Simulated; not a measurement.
# Simulated STM of Ti(0001)-c(4x2)-Co, hcp site

Wanted: filled- and empty-state images of Ti(0001)-c(4x2)-Co, hcp site.

Method: plane-wave DFT, PBE-D3(BJ), built-in PAW, in the first sound run; inputs show where later runs differ.

### 1. Starting point

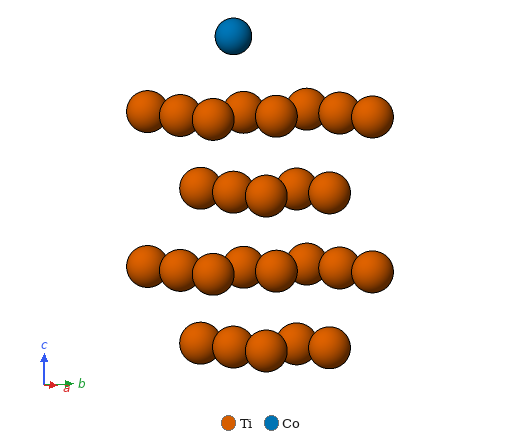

The cell as given, from the side, with the c axis up (titanium orange, cobalt blue). Some periodic images of atoms are drawn too.

The cell holds 17 atoms: 16 Ti and 1 Co. Cell: a = 5.900 Å, b = 5.110 Å, c = 26.395 Å, α = 90.0°, β = 90.0°, γ = 90.0°. Vacuum lies along c.

### 2. Relaxation

The structure is relaxed first, because levels and dipoles at a surface follow the positions of the outer atoms.

The input, input.yaml:

```yaml
crystal:
  lattice:
    - [5.9, 0.0, 0.0]
    - [0.0, 5.1095498823, 0.0]
    - [0.0, 0.0, 26.3945888872]
  atoms:
    - { symbol: Ti, position: [0.0, 0.33333333, 0.3220357035] }
    - { symbol: Ti, position: [0.25, 0.83333333, 0.3220357035] }
    - { symbol: Ti, position: [0.5, 0.33333333, 0.3220357035] }
    - { symbol: Ti, position: [0.75, 0.83333333, 0.3220357035] }
    - { symbol: Ti, position: [0.0, 0.0, 0.4107773774] }
    - { symbol: Ti, position: [0.25, 0.5, 0.4107773774] }
    - { symbol: Ti, position: [0.5, 0.0, 0.4107773774] }
    - { symbol: Ti, position: [0.75, 0.5, 0.4107773774] }
    - { symbol: Ti, position: [0.0, 0.33333333, 0.4995190513] }
    - { symbol: Ti, position: [0.25, 0.83333333, 0.4995190513] }
    - { symbol: Ti, position: [0.5, 0.33333333, 0.4995190513] }
    - { symbol: Ti, position: [0.75, 0.83333333, 0.4995190513] }
    - { symbol: Ti, position: [0.0, 0.0, 0.5882607252] }
    - { symbol: Ti, position: [0.25, 0.5, 0.5882607252] }
    - { symbol: Ti, position: [0.5, 0.0, 0.5882607252] }
    - { symbol: Ti, position: [0.75, 0.5, 0.5882607252] }
    - { symbol: Co, position: [0.5, 0.3333333333, 0.6779642965], spin: 2.0 }
magnetization:
  spin_polarized: true
kpoints:
  mp_grid: { grid: [5, 6, 1] }
hamiltonian:
  xc: pbe
  dispersion: d3bj
scf:
  occupations: { method: fermi_dirac, width: 0.1 }
  convergence: { dr2_threshold: 1.0e-08 }
efield:
  axis: 3
  dipole_correction: true
  ramp_position: 0.97
  ramp_width: 0.06
relax:
  f_tol: 0.015
  max_steps: 90
  constraints: [{ sites: [0, 1, 2, 3, 4, 5, 6, 7] }]
output:
  write_potential: true
  write_density: true
  volumetric_format: npy
```

Started as:

```console
> dft run input.yaml --threads 4 --pin off --max-ram 12288MiB --backend cpu --events-out ev --progress --plain --runs-dir out
```

Numbers of over 12 decimals in the logs are rounded to 6 here.

Log:

```text
Engine: dft, aarch64-unknown-linux-gnu
Pseudopotentials: kind: paw
Pseudopotential: Ti, paw, valence charge 12, recommended cutoff 420 eV (normal), Ti.paw
Pseudopotential: Co, paw, valence charge 17, recommended cutoff 420 eV (normal), Co.paw
Functional definition: PBE
  parameter kappa = 0.804
  parameter beta = 0.066725
  exchange = pbe_x(kappa = kappa, mu = beta*pi^2/3)
  correlation = pbe_c(beta = beta)
Crystal: 17 atoms, lattice volume = 795.700 Å³
Basis set: ecut = 420 eV, 15527 PW (Γ), exchange–correlation on 80×72×360 points (8 copies of the dense FFT grid, shifted against one another)
Bands: 127, of which v1, the nominal top of the filled ones, is band 105 counted from 1 (104 counted from 0)
Symmetry: 2 space group operations
k-points: 12 of 30 (time reversal used)
Non-local potential: Ti, projectors of the file, l = 0: 3, l = 1: 2, l = 2: 3, l = 3: 1
Non-local potential: Co, projectors of the file, l = 0: 3, l = 1: 2, l = 2: 3, l = 3: 1
PAW form: soft (Blöchl's): semilocal exchange-correlation on the pseudo side does not see the compensation charge
PAW one-centre angular grid: Ti, 590 points (default); XC on 64 Gauss nodes
PAW one-centre angular grid: Co, 590 points (default); XC on 64 Gauss nodes
Initial density: superposition of atomic densities (neutral atoms: chi_scale 0, normalization atom)
Starting moments: Σ|m| = 2 μB on 1 of 17 sites
Initial wavefunctions: pseudopotential atomic-orbital guess
Functional: x = pbe(κ = 0.804, μ = 0.219515), c = pbe(β = 0.066725)
SCF iter   1: F=—  HF=-45132.153062 eV  |F-HF|=—  |Δ(HF+E_count)|=         —  Δρ=2.94e-2 (↑2.75e-2 ↓2.94e-2)  dr2=3.00e2  dr2_m=8.00e-1  M=2.305 μB ∫|m|=2.901 μB  β_m=1.00  ethr=3.10e-3  p=-0.000 e·Å  D=-2.06e-8 V/Å  ΔV_dip=0.00 eV  dr2_dipole=9.49e-3  V_vac-E_F(+/−)=7.82/7.82 eV  ⟨swp⟩=10.1  Hψ=13632  notcnv=0
Mixer restart at iter 1: flushing history
efield: sawtooth ramp at fractional position 0.9700 (set: `efield.ramp_position`, or a place that a band, a saddle search or an elastic batch's reference lends), width 0.0600; the density the first Hamiltonian is built on has a dipole p = -0.000 e·Å; the dipole correction subtracts the counter field D = -2.06e-8 V/Å, which shifts the + side's vacuum level by +0.00 eV against the − side's; the planar-averaged density in the ramp window peaks in size at 4.8e-6 e/Å³
preconditioner: auto → LDOS  [metal: Δε(μ)=0.004 eV  Ē_g=2.518 eV  σ=0.100 eV  W_gap=0.01  n_scr=144 (ndim 8)  ℏωp=11.2 eV  f_vac=0.532  D(μ)=31.60/eV (n_scr^D=258)]
spin=Collinear: LDOS preconditioning applied to the charge; magnetization (m = ρ↑ − ρ↓) channel mixes plain (no charge-response kernel on spin).
SCF iter   2: F=—  HF=-45123.009946 eV  |F-HF|=—  |Δ(HF+E_count)|=    9.14e0  Δρ=1.76e-2 (↑1.76e-2 ↓1.66e-2)  dr2=1.17e2  dr2_m=1.25e-2  M=1.990 μB ∫|m|=3.197 μB  β_m=0.45  ethr=3.10e-3  p=-0.025 e·Å  D=-5.65e-3 V/Å  ΔV_dip=0.15 eV  dr2_dipole=5.12e-1  V_vac-E_F(+/−)=6.32/6.17 eV  ⟨swp⟩=4.2  Hψ=6375  notcnv=0
density mixer auto → msr1: a metal under ldos (density of states about μ 3.50 of a free-electron gas's, 144 screened modes)
SCF iter   3: F=—  HF=-45118.976492 eV  |F-HF|=—  |Δ(HF+E_count)|=    4.03e0  Δρ=1.41e-2 (↑1.41e-2 ↓9.71e-3)  dr2=2.41e1  dr2_m=7.29e-1  M=1.458 μB ∫|m|=3.490 μB  β_m=0.59  ethr=3.10e-3  p=-0.033 e·Å  D=-7.50e-3 V/Å  ΔV_dip=0.20 eV  dr2_dipole=1.33e1  V_vac-E_F(+/−)=4.08/3.88 eV  ⟨swp⟩=6.3  Hψ=7550  notcnv=0
SCF iter   4: F=—  HF=-45119.018808 eV  |F-HF|=—  |Δ(HF+E_count)|=   4.23e-2  Δρ=7.06e-3 (↑7.06e-3 ↓5.09e-3)  dr2=1.38e0  dr2_m=2.11e-1  M=1.365 μB ∫|m|=3.423 μB  β_m=0.79  ethr=3.10e-3  p=0.070 e·Å  D=1.59e-2 V/Å  ΔV_dip=-0.42 eV  dr2_dipole=6.62e-1  V_vac-E_F(+/−)=4.11/4.53 eV  ⟨swp⟩=2.7  Hψ=3821  notcnv=0
SCF iter   5: F=—  HF=-45119.257874 eV  |F-HF|=—  |Δ(HF+E_count)|=   2.39e-1  Δρ=2.67e-3 (↑2.67e-3 ↓2.53e-3)  dr2=1.30e0  dr2_m=1.89e-2  M=1.163 μB ∫|m|=3.473 μB  β_m=0.86  ethr=6.60e-4  p=0.129 e·Å  D=2.94e-2 V/Å  ΔV_dip=-0.77 eV  dr2_dipole=3.47e-1  V_vac-E_F(+/−)=3.90/4.68 eV  ⟨swp⟩=5.3  Hψ=4742  notcnv=0
SCF iter   6: F=—  HF=-45119.274622 eV  |F-HF|=—  |Δ(HF+E_count)|=   1.67e-2  Δρ=1.88e-3 (↑1.88e-3 ↓1.87e-3)  dr2=7.86e-1  dr2_m=4.71e-3  M=1.050 μB ∫|m|=3.583 μB  β_m=0.72  ethr=6.22e-4  p=0.141 e·Å  D=3.22e-2 V/Å  ΔV_dip=-0.85 eV  dr2_dipole=2.31e-1  V_vac-E_F(+/−)=3.77/4.62 eV  ⟨swp⟩=1.8  Hψ=3694  notcnv=0
SCF iter   7: F=—  HF=-45119.260156 eV  |F-HF|=—  |Δ(HF+E_count)|=         —  Δρ=1.08e-3 (↑6.86e-4 ↓1.08e-3)  dr2=2.47e-1  dr2_m=1.74e-3  M=0.968 μB ∫|m|=3.668 μB  β_m=0.72  ethr=3.76e-4  p=0.131 e·Å  D=2.98e-2 V/Å  ΔV_dip=-0.79 eV  dr2_dipole=8.35e-2  V_vac-E_F(+/−)=3.72/4.51 eV  ⟨swp⟩=1.8  Hψ=3267  notcnv=0
SCF iter   8: F=—  HF=-45119.259601 eV  |F-HF|=—  |Δ(HF+E_count)|=   5.54e-4  Δρ=6.28e-4 (↑3.15e-4 ↓6.28e-4)  dr2=2.87e-2  dr2_m=9.00e-4  M=0.917 μB ∫|m|=3.759 μB  β_m=0.59  ethr=1.18e-4  p=0.123 e·Å  D=2.79e-2 V/Å  ΔV_dip=-0.74 eV  dr2_dipole=1.09e-2  V_vac-E_F(+/−)=3.70/4.43 eV  ⟨swp⟩=1.6  Hψ=3317  notcnv=0
SCF iter   9: F=—  HF=-45119.262668 eV  |F-HF|=—  |Δ(HF+E_count)|=   3.07e-3  Δρ=5.66e-4 (↑3.25e-4 ↓5.66e-4)  dr2=6.81e-3  dr2_m=5.26e-4  M=0.862 μB ∫|m|=3.889 μB  β_m=0.59  ethr=1.37e-5  p=0.112 e·Å  D=2.55e-2 V/Å  ΔV_dip=-0.67 eV  dr2_dipole=1.89e-3  V_vac-E_F(+/−)=3.72/4.39 eV  ⟨swp⟩=2.6  Hψ=5001  notcnv=0
SCF iter  10: F=—  HF=-45119.264344 eV  |F-HF|=—  |Δ(HF+E_count)|=   1.68e-3  Δρ=2.85e-4 (↑2.85e-4 ↓2.55e-4)  dr2=2.09e-2  dr2_m=2.11e-4  M=0.823 μB ∫|m|=4.039 μB  β_m=0.59  ethr=3.26e-6  p=0.110 e·Å  D=2.51e-2 V/Å  ΔV_dip=-0.66 eV  dr2_dipole=8.32e-3  V_vac-E_F(+/−)=3.71/4.37 eV  ⟨swp⟩=3.2  Hψ=6215  notcnv=0  recentre
SCF iter  11: F=—  HF=-45119.264131 eV  |F-HF|=—  |Δ(HF+E_count)|=   2.13e-4  Δρ=2.44e-4 (↑1.41e-4 ↓2.44e-4)  dr2=6.01e-4  dr2_m=2.10e-4  M=0.841 μB ∫|m|=4.086 μB  β_m=0.69  ethr=3.26e-6  p=0.116 e·Å  D=2.63e-2 V/Å  ΔV_dip=-0.70 eV  dr2_dipole=8.84e-5  V_vac-E_F(+/−)=3.70/4.40 eV  ⟨swp⟩=2.0  Hψ=3512  notcnv=0
SCF iter  12: F=—  HF=-45119.264588 eV  |F-HF|=—  |Δ(HF+E_count)|=   4.57e-4  Δρ=1.26e-4 (↑1.26e-4 ↓1.24e-4)  dr2=3.39e-5  dr2_m=1.06e-4  M=0.843 μB ∫|m|=4.226 μB  β_m=0.84  ethr=2.87e-7  p=0.116 e·Å  D=2.65e-2 V/Å  ΔV_dip=-0.70 eV  dr2_dipole=2.19e-6  V_vac-E_F(+/−)=3.70/4.40 eV  ⟨swp⟩=3.9  Hψ=7210  notcnv=0
[...]
SCF iter  10: F=—  HF=-45121.008710 eV  |F-HF|=—  |Δ(HF+E_count)|=   8.30e-9  Δρ=7.64e-7 (↑3.91e-7 ↓7.64e-7)  dr2=7.54e-9  dr2_m=4.67e-10  M=3.181 μB ∫|m|=3.806 μB  β_m=0.75  ethr=5.39e-12  p=0.030 e·Å  D=6.92e-3 V/Å  ΔV_dip=-0.18 eV  dr2_dipole=4.60e-11  V_vac-E_F(+/−)=4.09/4.28 eV  ⟨swp⟩=3.7  Hψ=7053  notcnv=0
SCF iter  11: F=—  HF=-45121.008710 eV  |F-HF|=—  |Δ(HF+E_count)|=   5.46e-9  Δρ=5.44e-7 (↑3.98e-7 ↓5.44e-7)  dr2=5.53e-9  dr2_m=8.54e-11  M=3.181 μB ∫|m|=3.805 μB  β_m=0.65  ethr=3.61e-12  p=0.030 e·Å  D=6.92e-3 V/Å  ΔV_dip=-0.18 eV  dr2_dipole=8.05e-11  V_vac-E_F(+/−)=4.09/4.28 eV  ⟨swp⟩=3.0  Hψ=6717  notcnv=0
SCF iter  12: F=—  HF=-45121.008710 eV  |F-HF|=—  |Δ(HF+E_count)|=   2.18e-9  Δρ=7.63e-7 (↑6.68e-7 ↓7.63e-7)  dr2=2.09e-8  dr2_m=4.25e-11  M=3.181 μB ∫|m|=3.805 μB  β_m=0.63  ethr=2.65e-12  p=0.030 e·Å  D=6.92e-3 V/Å  ΔV_dip=-0.18 eV  dr2_dipole=3.19e-9  V_vac-E_F(+/−)=4.09/4.28 eV  ⟨swp⟩=3.0  Hψ=6057  notcnv=0
SCF iter  13: F=-45121.008710 eV  HF=-45121.008710 eV  |F-HF|=1.22e-9  |Δ(HF+E_count)|=   3.07e-9  Δρ=8.11e-8 (↑6.18e-8 ↓8.11e-8)  dr2=2.51e-10  dr2_m=2.23e-11  M=3.181 μB ∫|m|=3.805 μB  ethr=2.65e-12  p=0.030 e·Å  D=6.92e-3 V/Å  ΔV_dip=-0.18 eV  dr2_dipole=8.32e-11  V_vac-E_F(+/−)=4.09/4.28 eV  ⟨swp⟩=6.1  Hψ=17454  notcnv=0
SCF 11 converged in 13 iterations: F = -45121.008710 eV  dr2 = 2.51e-10
relax step  11: F+E_penalty+E_count = -45121.00871008 eV  Δ(F+E_penalty+E_count) = -7.935e-5 eV  max|allowed force component| = 1.336e-2 eV/Å  Δτ_max = 0.0089 Å  (13 SCF iters, accepted)
NSCF: frozen V_eff on 12 k-points
the search or the solves at the SCF's close seem to have found levels that the self-consistency loop had missed (the run counts 1). By its estimate they hold 3.49e-8 electrons. The energies and the density leave them out; if the run goes on with those levels, later outputs use occupations computed again with them
WARN: The output density's exchange-correlation potential varies sharply where the density is thin. Do not read a vacuum level from v_tot or v_xc, or from such a field of the output density. On a cell that repeats whose density bears no net charge and no dipole along the vacuum's axis use v_es (v_loc + v_h of the components); under efield.dipole_correction with no amplitude use v_es + v_field, which holds any externa [...]
an SCF from ferrimagnetic starting moments (-0.49, 0.49, 0.51, 0.49, 0.00, 0.00, 0.00, 0.00, 0.00, 0.00, 0.00, 0.00, 0.00, 0.00, 0.00, 0.00, 2.00 Bohr magnetons, atom by atom) was not made, so that it is not known whether that order lies lower: the deck asks for what bars it, or types moments that do (magnetization.spin_polarized, in the input reference, names some of the keys), or the run goes by scf.lower_state_search: light, the default, which as a rule tries one only behind a close that has lost an order of both signs, or on which an open d or half-filled 4f shell of a PAW file has lost a moment that was set nearer to Hund's than to what is left; [rest of the remark cut]
SCF converged after 13 iterations
Magnetization: 3.1810 μB (106.0905 up, 102.9095 down)
Absolute magnetization: 3.8064 μB (∫|ρ↑−ρ↓|, with the PAW one-centre terms)
Spin contamination: 0.5553 ħ² per cell (⟨S²⟩ above its minimum at these occupations)
Per-site moments (μB) at R_I (Å): [(0.524944, 1.194628), (0.530088, 1.194628), (0.553352, 1.194628), (0.530088, 1.194628), (-0.057667, 1.173077), (-0.049446, 1.143624), (-0.052588, 1.177470), (-0.049446, 1.143624), (0.017016, 1.145400), (0.016028, 1.123921), (0.028772, 1.143624), (0.016028, 1.123921), (0.00641853, 1.155985), (-0.00580878, 0.976358), (-0.00498557, 0.910615), (-0.00580878, 0.976358), (0.00913894, 0.910615)]
Free energy (F): -45121.008710 eV
Harris-Foulkes:  -45121.008710 eV  (|F-HF|=1.22e-9)
Internal energy: -45120.152112 eV  (E = F + TS)
E sigma→0 (E₀):  -45120.580411 eV
Entropy (-TS):   -0.856598 eV (-50.388 meV/atom)
Fermi energy:    2.354550 eV
Dipole field:    D = 0.006911 V/Å  (p = 0.030389 e·Å, saw-weighted, corrected)
Work function:   Φ+ = 4.0935 eV   Φ− = 4.2759 eV
Levels:          The Fermi level and band energies are counted from a zero that moves with the ramp; work functions are not
--- Per-component energies (eV) ---
  E_band       = -5138.479283
  E_kinetic    = 4809.202407
  E_local      = -246953.284016  (includes V_loc(G=0)·N_el)
  E_nonlocal   = 596.438251
  E_hartree    = 120896.223619
  E_xc         = -1709.113978
  E_vxc        = -2143.340634  (∫ρ·V_xc dr)
  E_paw        = -18286.276485  (= ΣΔE_a)
  E_vpaw       = -3241.156871  (= ΣTr[D̂ρ^β])
  E_aug_tail   = 0.002033  (compensation charges beyond the density's cutoff)
  E_efield     = 0.000105  (sawtooth field / dipole correction)
  E_vefield    = 1.209174  (∫n·V_field dr)
  E_ewald      = 95534.229817
  E_disp       = -7.573864  (pairwise vdW)
  E_smearing   = -0.856598  (= −TS)
  E_closure    = 0.000000  (closes the sum)
  Σ components = -45121.008710   (vs F -45121.008710, Δ=0.00e0)
--- Forces (eV/Å), atoms counted from 1 ---
  atom   1  Ti     0.00000000     0.01966285     0.65105051
  atom   2  Ti     0.04054704     0.00771543     0.65728412
  atom   3  Ti    -0.00000000    -0.03095960     0.61043055
  atom   4  Ti    -0.04054704     0.00771543     0.65728412
  atom   5  Ti     0.00000000     0.03513941    -0.67449732
  atom   6  Ti    -0.12104081     0.03884134    -0.73244412
  atom   7  Ti    -0.00000000    -0.11815067    -0.43259533
  atom   8  Ti     0.12104081     0.03884134    -0.73244412
  atom   9  Ti     0.00000000     0.00860131    -0.00146095
  atom  10  Ti    -0.00542068     0.00421366    -0.00147093
  atom  11  Ti    -0.00000000    -0.01336264     0.00168027
  atom  12  Ti     0.00542068     0.00421366    -0.00147093
  atom  13  Ti     0.00000000    -0.00591259    -0.00120268
  atom  14  Ti    -0.00777259    -0.00145205     0.00089325
  atom  15  Ti     0.00000000     0.00924564    -0.00032408
  atom  16  Ti     0.00777259    -0.00145205     0.00089325
  atom  17  Co    -0.00000000    -0.00290192    -0.00159082
  max |Σ_I F_I| component: 1.48e-5 eV/Å
--- Band table (eV; the first three rows and the last of 24) ---
  k-point 0 ↑: bands = [... 101 lower, 1.9967, 2.1737, 2.2891, 2.4067, 2.4672, 2.4923, 2.6243, 2.6558, ... 18 higher]
  k-point 1 ↑: bands = [... 101 lower, 2.1314, 2.2872, 2.3107, 2.4095, 2.4723, 2.5904, 2.6115, 2.7338, ... 18 higher]
  k-point 2 ↑: bands = [... 101 lower, 2.1577, 2.2796, 2.3052, 2.3692, 2.4381, 2.5467, 2.5862, 2.6694, ... 18 higher]
  k-point 11 ↓: bands = [... 101 lower, 2.0569, 2.1394, 2.2329, 2.2698, 2.3978, 2.4855, 2.5590, 2.6105, ... 18 higher]
--- Relaxed structure (11 steps of the walk, 11 accepted, 0 SCFs on fresh bases) ---
  F+E_penalty+E_count = -45121.00871008 eV   max|allowed force component| = 1.336e-2 eV/Å
  atoms:
    - { symbol: Ti, position: [0.0, 0.33333333, 0.3220357035] }
    - { symbol: Ti, position: [0.25, 0.833333, 0.3220357035] }
    - { symbol: Ti, position: [0.5, 0.33333333, 0.3220357035] }
    - { symbol: Ti, position: [0.750000, 0.833333, 0.3220357035] }
    - { symbol: Ti, position: [0.0, 0.0, 0.410777] }
    - { symbol: Ti, position: [0.25, 0.500000, 0.410777] }
    - { symbol: Ti, position: [0.5, 0.0, 0.410777] }
    - { symbol: Ti, position: [0.750000, 0.500000, 0.410777] }
    - { symbol: Ti, position: [-1.7832578483531206e-18, 0.314786, 0.499854] }
    - { symbol: Ti, position: [0.234949, 0.830585, 0.498952] }
    - { symbol: Ti, position: [0.5, 0.351018, 0.494910] }
    - { symbol: Ti, position: [0.765051, 0.830585, 0.498952] }
    - { symbol: Ti, position: [1.891391906413093e-19, 0.00196716, 0.587064] }
    - { symbol: Ti, position: [0.257702, 0.492279, 0.580899] }
    - { symbol: Ti, position: [0.5, 0.00510118, 0.576440] }
    - { symbol: Ti, position: [0.742298, 0.492279, 0.580899] }
    - { symbol: Co, position: [0.5, 0.285366, 0.640092] }
```

Elapsed: 29 min, on 4 threads of Arm Neoverse V2, shared host; peak memory 3.2 GiB; 1.9 h of CPU time.

Step by step:

```tsv
step	energy less that of the first step (eV)	largest force component (eV/Å)
1	0.0000	2.5353
2	-0.5281	2.1585
3	-0.9934	2.1155
4	-1.3748	1.4746
5	-1.5707	0.3355
6	-1.6902	0.1750
7	-1.7027	0.0875
8	-1.7075	0.0483
9	-1.7104	0.0505
10	-1.7123	0.0295
11	-1.7124	0.0134
```

Forces are held to the 2 operations that the run works with; a distortion that breaks them can't arise in this run.

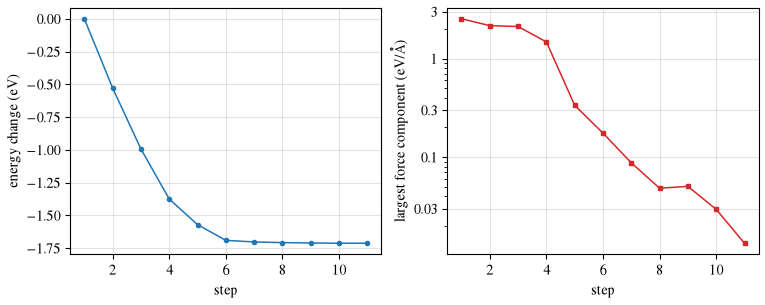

Energy and largest force along the relaxation.

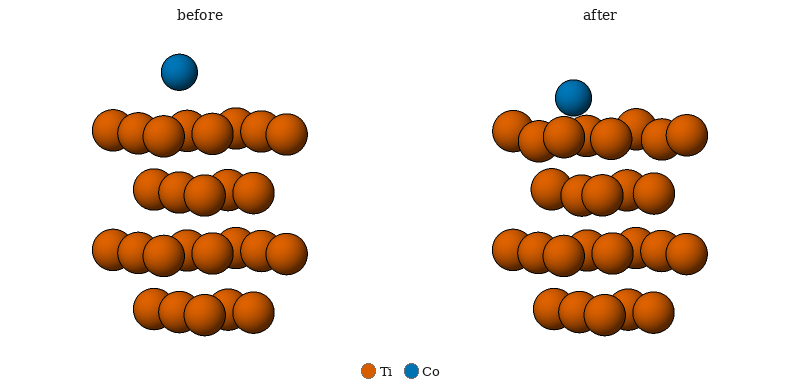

Before and after, at one scale.

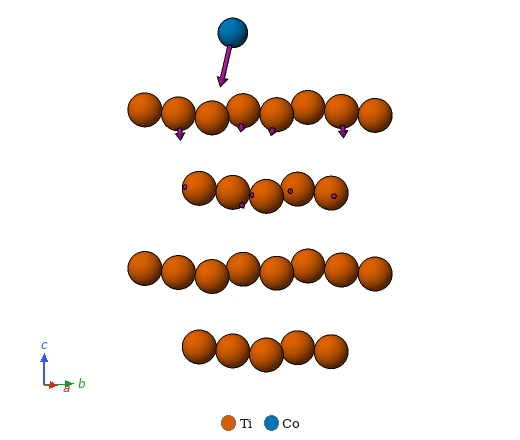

Displacements in the relaxation, exaggerated; the longest in the cell stands for 1.03 Å. Some periodic images of atoms are drawn too.

The atoms that moved most (Å):

```tsv
atom	dx	dy	dz	length
Co17	0.000	-0.245	-1.000	1.029
Ti15	0.000	0.026	-0.312	0.313
Ti16	-0.045	-0.039	-0.194	0.203
Ti14	0.045	-0.039	-0.194	0.203
Ti11	0.000	0.090	-0.122	0.152
Ti9	0.000	-0.095	0.009	0.095
Ti12	0.089	-0.014	-0.015	0.091
Ti10	-0.089	-0.014	-0.015	0.091
```

The relaxed structure:

```cif
data_structure
_symmetry_space_group_name_H-M 'P 1'
_symmetry_Int_Tables_number 1
_cell_length_a 5.9000
_cell_length_b 5.1095
_cell_length_c 26.3946
_cell_angle_alpha 90.000
_cell_angle_beta 90.000
_cell_angle_gamma 90.000
_cell_volume 795.70
loop_
_atom_site_label
_atom_site_type_symbol
_atom_site_fract_x
_atom_site_fract_y
_atom_site_fract_z
_atom_site_occupancy
Ti1 Ti 0.00000 0.33333 0.32204 1
Ti2 Ti 0.25000 0.83333 0.32204 1
Ti3 Ti 0.50000 0.33333 0.32204 1
Ti4 Ti 0.75000 0.83333 0.32204 1
Ti5 Ti 0.00000 0.00000 0.41078 1
Ti6 Ti 0.25000 0.50000 0.41078 1
Ti7 Ti 0.50000 0.00000 0.41078 1
Ti8 Ti 0.75000 0.50000 0.41078 1
Ti9 Ti 0.00000 0.31479 0.49985 1
Ti10 Ti 0.23495 0.83059 0.49895 1
Ti11 Ti 0.50000 0.35102 0.49491 1
Ti12 Ti 0.76505 0.83059 0.49895 1
Ti13 Ti 0.00000 0.00197 0.58706 1
Ti14 Ti 0.25770 0.49228 0.58090 1
Ti15 Ti 0.50000 0.00510 0.57644 1
Ti16 Ti 0.74230 0.49228 0.58090 1
Co17 Co 0.50000 0.28537 0.64009 1
```

This step gave:

| Property | Result |
| --- | --- |
| energy at zero smearing | -45120.5804 eV |
| total moment | 3.181 μB |
| work function, upper face | 4.093 eV |
| work function, lower face | 4.276 eV |
| dipole along the normal | 0.03039 e·Å |
| step between the vacuum levels | -0.1824 eV |

(Part 1 of 3 ends here.)

[Logs are printed without paths, hosts, clocks, repeated set-up lines and the standing remarks that a program may print on its own settings, such as how far it seeks lower states.]

[Hosts, paths, dates, database ids (printed as entryN), source tags and the programs' standing remarks are cut or masked in the printed files.]
